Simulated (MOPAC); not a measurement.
# GeSiH3ClO (SMILES Cl[SiH]1[O][GeH2]1) at PM7

Aim: the adiabatic ionisation energy of GeSiH3ClO at PM7, from 2 runs. 

Program for the calculation: MOPAC 23.2.5.

2 further runs of the same task are left out: 2 set aside as unsound or not needed.

**1. The structure to begin with**

The species is GeSiH3ClO (7 atoms), meant as a singlet with charge 0. As SMILES, `Cl[SiH]1[O][GeH2]1`. All atoms were displaced at random from a relaxed shape. The run starts from this shape.

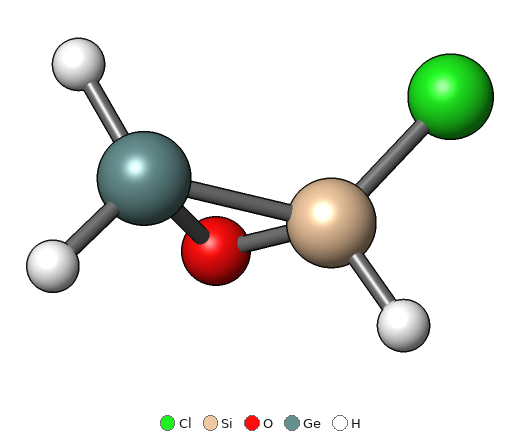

Viewed from a chosen angle; chlorine green, silicon light orange, oxygen red, germanium teal, hydrogen white.

**2. A geometry optimisation at PM7**

File job.mop:

```
pm7 gradients cycles=300 precise disp ef gnorm=0.02 singlet aux(precision=6) threads=1


Cl     0.948246 +1    -2.499969 +1     0.664002 +1
Si    -0.261189 +1    -1.031029 +1    -0.108659 +1
O      0.408025 +1     0.015220 +1    -1.161575 +1
Ge     0.044760 +1     1.131363 +1     0.325871 +1
H     -1.541063 +1    -1.691119 +1    -0.487595 +1
H     -0.892327 +1     2.278762 +1    -0.119144 +1
H      1.373754 +1     1.725309 +1     0.832076 +1
```

Run with:

```console
$ mopac job.mop
```

job.out:

```text
MOPAC v23.2.5
PM7 CALCULATION RESULTS
[...]
 *  GNORM      - EXIT WHEN GRADIENT NORM DROPS BELOW 0.020
[...]
           Empirical Formula: H3 O Cl Si Ge  =     7 atoms
      MOLECULAR POINT GROUP   :   C1
[...]
 CYCLE:     1 TIME:   0.008 TIME LEFT:  2.00D  GRAD.:    73.174 HEAT: -68.43128
[...]
 CYCLE:    34 TIME:   0.008 TIME LEFT:  2.00D  GRAD.:     0.012 HEAT: -73.38909
[...]
     SCF FIELD WAS ACHIEVED
[...]
                              SUM =        -73.38909 KCAL/MOL = FINAL HEAT OF FORMATION
          TOTAL ENERGY            =       -793.33479 EV
          ELECTRONIC ENERGY       =      -1932.28781 EV
          CORE-CORE REPULSION     =       1138.95301 EV
          COSMO AREA              =        132.62 SQUARE ANGSTROMS
          COSMO VOLUME            =        127.83 CUBIC ANGSTROMS
          GRADIENT NORM           =          0.01228          =       0.00464 PER ATOM
          IONIZATION POTENTIAL    =          9.217564 EV
          HOMO LUMO ENERGIES (EV) =         -9.218 -1.979
          NO. OF FILLED LEVELS    =         12
          MOLECULAR WEIGHT        =        155.1516         POINT GROUP:  C1
[...]
                             CARTESIAN COORDINATES
   1   Cl        0.955855876    -2.426342655     0.669473726
   2   Si       -0.286246682    -1.076609424    -0.135863756
   3    O        0.373938045    -0.022654370    -1.134600507
   4   Ge        0.082899259     1.161722436     0.306794959
   5    H       -1.550713886    -1.662268966    -0.544488806
   6    H       -0.972668038     2.149386075    -0.035404466
   7    H        1.363026692     1.523029385     0.970802698
           Empirical Formula: H3 O Cl Si Ge  =     7 atoms
      MOLECULAR POINT GROUP   :   C1
[...]
              NET ATOMIC CHARGES AND DIPOLE CONTRIBUTIONS
  ATOM NO.   TYPE          CHARGE      No. of ELECS.   s-Pop       p-Pop       d-Pop
    1         Cl          -0.168626        7.1686     1.97820     5.18783     0.00260
    2         Si           0.271212        3.7288     0.81478     2.65880     0.25521
    3          O          -0.594396        6.5944     1.78195     4.81244
    4         Ge           0.153054        3.8469     1.08293     2.76401
    5          H           0.104023        0.8960     0.89598
    6          H           0.114552        0.8854     0.88545
    7          H           0.120181        0.8798     0.87982
 DIPOLE           X         Y         Z       TOTAL
 POINT-CHG.    -2.677     2.713     3.014     4.859
 HYBRID         0.927    -0.005    -0.704     1.164
 SUM           -1.750     2.708     2.310     3.966
[...]
 * JOB ENDED NORMALLY *
[...]
```

It took 0.22 s on 1 thread of Arm Neoverse N1, shared host.

Steps, from the record of the run:

```
step  energy from the first frame kept (eV)  largest force (eV/Å)
   0                                 0.0000                2.1403
   2                                -0.1532                0.6931
   4                                -0.1768                0.3553
   6                                -0.2028                0.2138
   8                                -0.2116                0.1204
  10                                -0.2136                0.0565
  12                                -0.2142                0.0308
  14                                -0.2145                0.0263
  16                                -0.2147                0.0168
  18                                -0.2148                0.0210
  20                                -0.2149                0.0156
  22                                -0.2150                0.0098
  24                                -0.2150                0.0073
  26                                -0.2150                0.0040
  28                                -0.2150                0.0031
  30                                -0.2150                0.0021
  32                                -0.2150                0.0006
  33                                -0.2150                0.0002
```

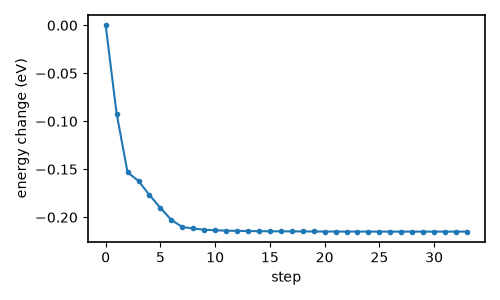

Energy along the run.

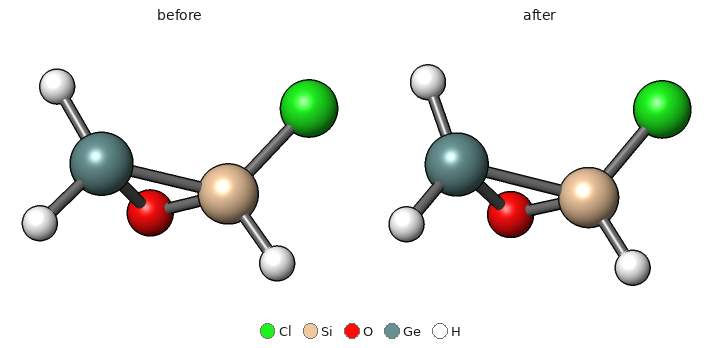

Before and after, at one scale.

After the run. Bond lengths: Cl1–Si2 2.003 Å, Si2–O3 1.595 Å, Si2–Ge4 2.311 Å, O3–Ge4 1.888 Å, Si2–H5 1.452 Å, Ge4–H6 1.486 Å, Ge4–H7 1.487 Å. Some angles: Cl1–Si2–O3 116.1°, Cl1–Si2–Ge4 118.5°, O3–Si2–Ge4 54.1°, Si2–O3–Ge4 82.7°, Si2–Ge4–O3 43.2°, Cl1–Si2–H5 112.4°, O3–Si2–H5 116.8°, Ge4–Si2–H5 125.7°, Si2–Ge4–H6 119.1°, Si2–Ge4–H7 117.3°.

**3. The doublet cation: a geometry optimisation at PM7**

File job.mop:

```
PM7 CYCLES=300 DISP GNORM=0.05 UHF DOUBLET CHARGE=1 AUX(PRECISION=9) THREADS=1
ClGeH3OSi charge 1

Cl     0.955856 +1    -2.426343 +1     0.669474 +1
Si    -0.286247 +1    -1.076609 +1    -0.135864 +1
O      0.373938 +1    -0.022654 +1    -1.134601 +1
Ge     0.082899 +1     1.161722 +1     0.306795 +1
H     -1.550714 +1    -1.662269 +1    -0.544489 +1
H     -0.972668 +1     2.149386 +1    -0.035404 +1
H      1.363027 +1     1.523029 +1     0.970803 +1
```

Run with:

```console
$ mopac job.mop
```

job.out:

```text
MOPAC v23.2.5
PM7 CALCULATION RESULTS
[...]
 *  GNORM      - EXIT WHEN GRADIENT NORM DROPS BELOW 0.050
[...]
           Empirical Formula: H3 O Cl Si Ge  =     7 atoms
      MOLECULAR POINT GROUP   :   C1
[...]
 CYCLE:     1 TIME:   0.016 TIME LEFT:  2.00D  GRAD.:    99.571 HEAT:  130.9189
[...]
 CYCLE:    51 TIME:   0.000 TIME LEFT:  2.00D  GRAD.:     0.025 HEAT:  91.61696
[...]
     SCF FIELD WAS ACHIEVED
[...]
                              SUM =         91.61696 KCAL/MOL = FINAL HEAT OF FORMATION
          TOTAL ENERGY            =       -786.18060 EV
          ELECTRONIC ENERGY       =      -1912.29224 EV
          CORE-CORE REPULSION     =       1126.11164 EV
          COSMO AREA              =        143.03 SQUARE ANGSTROMS
          COSMO VOLUME            =        137.43 CUBIC ANGSTROMS
          GRADIENT NORM           =          0.02471          =       0.00934 PER ATOM
          IONIZATION POTENTIAL    =         12.573047 EV
          ALPHA SOMO LUMO (EV)    =        -12.573 -7.391
          BETA  SOMO LUMO (EV)    =        -15.093 -7.308
          NO. OF ALPHA ELECTRONS  =         12
          NO. OF BETA  ELECTRONS  =         11
          MOLECULAR WEIGHT        =        155.1516         POINT GROUP:  Cs
[...]
                             CARTESIAN COORDINATES
   1   Cl        1.033549466    -2.706999325     0.547166401
   2   Si       -0.277811796    -1.517798541    -0.287666398
   3    O       -0.080600913     0.002588826    -0.108376934
   4   Ge        0.201246817     1.599864317     0.129572126
   5    H       -1.418471992    -1.944308229    -1.060025861
   6    H       -0.875464024     2.369225926    -0.559971187
   7    H        1.434885432     1.759821345     0.952930593
           Empirical Formula: H3 O Cl Si Ge  =     7 atoms
      MOLECULAR POINT GROUP   :   Cs
[...]
              NET ATOMIC CHARGES AND DIPOLE CONTRIBUTIONS
  ATOM NO.   TYPE          CHARGE      No. of ELECS.   s-Pop       p-Pop       d-Pop
    1         Cl          -0.034036        7.0340     1.97595     5.05554     0.00254
    2         Si           0.316238        3.6838     0.81658     2.63299     0.23419
    3          O          -0.671565        6.6716     1.60567     5.06590
    4         Ge           0.865189        3.1348     1.29921     1.83561
    5          H           0.121518        0.8785     0.87848
    6          H           0.203250        0.7967     0.79675
    7          H           0.199407        0.8006     0.80059
 DIPOLE           X         Y         Z       TOTAL
 POINT-CHG.    -1.081     8.267    -0.458     8.350
 HYBRID         0.474     0.093     0.318     0.578
 SUM           -0.608     8.360    -0.140     8.383
[...]
                    (S**2)  =    0.755191
[...]
 * JOB ENDED NORMALLY *
[...]
```

Wall time 0.33 s (1 thread of Arm Neoverse N1, shared host).

Steps, from the record of the run:

```
step  energy from the first frame kept (eV)  largest force (eV/Å)
   0                                 0.0000                3.1151
   3                                -0.8030                4.7491
   6                                -1.4478                0.8405
   9                                -1.5486                0.4168
  12                                -1.6722                0.3933
  15                                -1.6978                0.3675
  18                                -1.7028                0.0746
  21                                -1.7037                0.0220
  24                                -1.7038                0.0098
  27                                -1.7039                0.0083
  30                                -1.7040                0.0132
  33                                -1.7041                0.0192
  36                                -1.7042                0.0083
  39                                -1.7042                0.0029
  42                                -1.7042                0.0034
  45                                -1.7042                0.0041
  48                                -1.7043                0.0015
  50                                -1.7043                0.0008
```

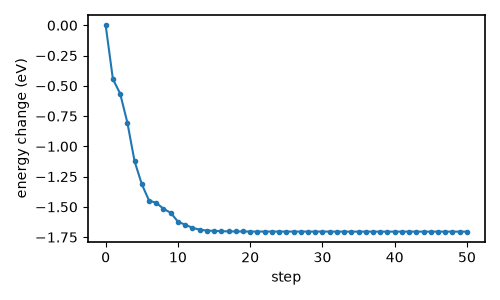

Energy along the run.

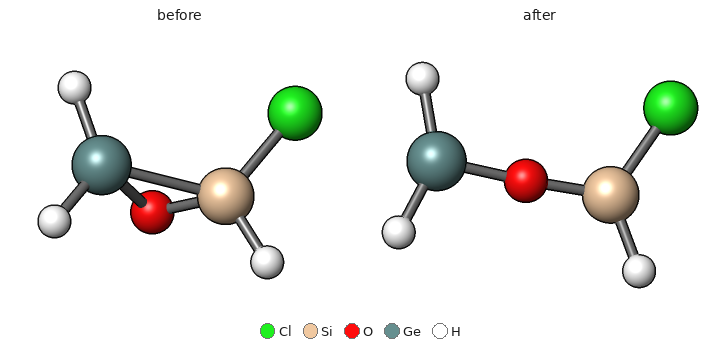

Before and after, at one scale.

After the run. Bond lengths: Cl1–Si2 1.957 Å, Si2–O3 1.544 Å, O3–Ge4 1.639 Å, Si2–H5 1.442 Å, Ge4–H6 1.492 Å, Ge4–H7 1.492 Å. Angles: Cl1–Si2–O3 117.6°, Si2–O3–Ge4 176.9°, Cl1–Si2–H5 125.4°, O3–Si2–H5 117.0°, O3–Ge4–H6 108.1°, O3–Ge4–H7 109.1°, H6–Ge4–H7 142.8°.

**4. What came out**

At PM7:

| quantity | value |
| --- | --- |
| run 1, PM7: total energy at the end | -29.15452 Eh |
| run 1, PM7: dipole moment | 3.97 D |
| run 1, PM7: HOMO energy | -9.22 eV |
| run 1, PM7: LUMO energy | -1.98 eV |
| run 1, PM7: HOMO–LUMO gap | 7.24 eV |
| run 1, PM7: dispersion energy | -0.71 kJ/mol |
| run 1, PM7: heat of formation | -73.4 kcal/mol |
| doublet cation: total energy at the end | -28.89160 Eh |
| doublet cation: HOMO energy (over α and β) | -12.57 eV |
| doublet cation: LUMO energy (over α and β) | -7.39 eV |
| doublet cation: dispersion energy | -0.60 kJ/mol |
| doublet cation: heat of formation | 91.6 kcal/mol |
| doublet cation: ⟨S²⟩ | 0.755 |
| adiabatic ionisation energy (to the doublet cation, no zero-point term) | 7.155 eV |

What this shows: The adiabatic ionisation energy (to the doublet cation, no zero-point term) is 7.16 eV (165 kcal/mol). The second species lost a bond as it relaxed, so this leads to another structure. The optimisation (run 1, PM7) took 33 steps and changed the energy by -0.215 eV. The optimisation (doublet cation) took 50 steps and changed the energy by -1.704 eV.
